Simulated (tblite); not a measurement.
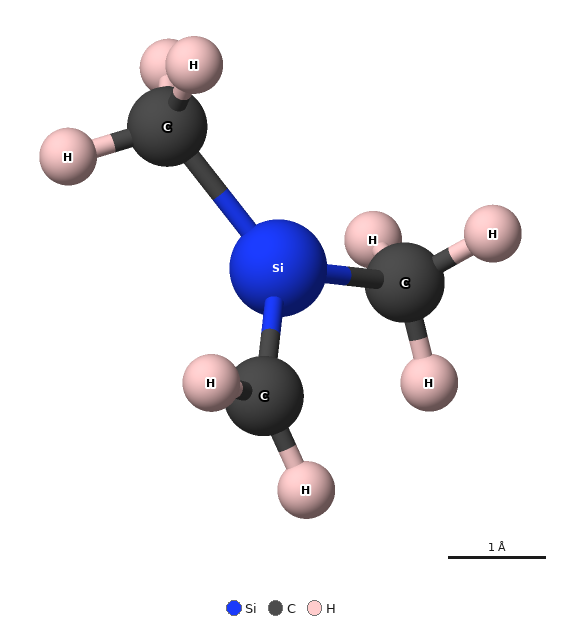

Figure 1. The input geometry (ball-and-stick view, seen at a tilt). Bond lengths as drawn: C–H 1.08 to 1.09 Å and C–Si 1.84 to 1.88 Å.

## Frequency calculation of C3H8Si (charge +1)

The run: frequency calculation of C3H8Si, charge +1, multiplicity 2, SMILES [CH2+][Si](C)C. Method and program: GFN2-xTB harmonic vibrations, gas phase (tblite 0.8.0).

### Output
```
mode    cm-1     km/mol
  1     -34.3      0.01
  2      26.1      0.01
  3      79.6      1.16
  4     157.6      8.58
  5     161.3      9.17
  6     212.7      3.07
  7     620.6     57.65
  8     670.7      2.51
  9     704.3     17.78
 10     762.8      0.15
 11     796.3      4.19
 12     823.3     34.51
 13     832.4    125.38
 14     875.3    199.52
 15     934.6    156.68
 16    1326.0     39.69
 17    1349.0     87.28
 18    1354.8     12.07
 19    1397.4      6.60
 20    1399.9     14.11
 21    1405.1     13.46
 22    1405.9     12.39
 23    3001.8     10.24
 24    3003.0      4.05
 25    3004.3      4.17
 26    3006.1      4.96
 27    3011.8     23.27
 28    3012.2      9.42
 29    3047.8     40.57
 30    3089.9      4.71
ZPE 248.266  H(298)-E 271.793  G(298)-E 163.718 kJ/mol  S 362.48 J/(mol K)
```

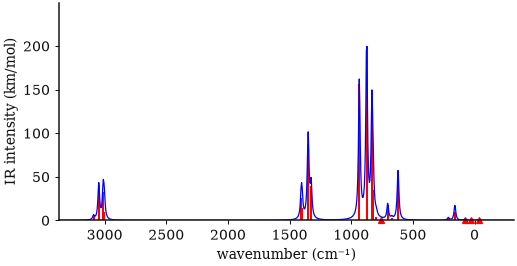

Figure 2. Harmonic infrared spectrum, unscaled: sticks (degenerate modes added up, dark ones marked on the axis) with a Lorentzian envelope of 16 cm⁻¹ full width, scaled to the tallest stick; imaginary modes are drawn at negative wavenumbers. 30 modes from 34i to 3090 cm⁻¹, 1 imaginary beyond 8i (34i cm⁻¹): not a clean minimum; so soft a mode can be a shallow saddle, an incomplete relaxation or noise of the force constants. The strongest line is at 875 cm⁻¹ (200 km/mol).

This output came from the following input.

### Input
```
{"job": {"kind": "ir", "xc": "GFN2-xTB", "basis": "xTB"}, "charge": 1, "multiplicity": 2}
Si     0.054223     0.533006     0.449263
C     -0.103330     1.881013    -0.846642
C     -1.424145    -0.202416     1.342397
C      1.724323    -0.081212     0.900598
H     -0.133089     2.868775    -0.386174
H     -1.017140     1.773486    -1.432079
H      0.739291     1.873257    -1.538746
H     -2.365697     0.057692     0.857944
H     -1.365567    -1.290218     1.388403
H     -1.477703     0.156949     2.370286
H      2.599415     0.099818     0.293002
H      1.906947    -0.655298     1.798113
```

The first line tells a small driver script what to run in tblite; the rest is the geometry in Å.

Run as:
```bash
OMP_NUM_THREADS=1 python <driver script> task.json out
```

### Results in brief

```tsv
quantity	value
outcome	converged
total energy	−318.6179 eV
zero-point energy	59.3370 kcal/mol
hardware	1 CPU thread, shared host
peak memory	0.5 GiB
```

The GFN2-xTB harmonic vibrations run behind this (12 atoms in its input) took 0.21 s (wall time) on one thread of Arm Neoverse V2. The machine was shared with other jobs.
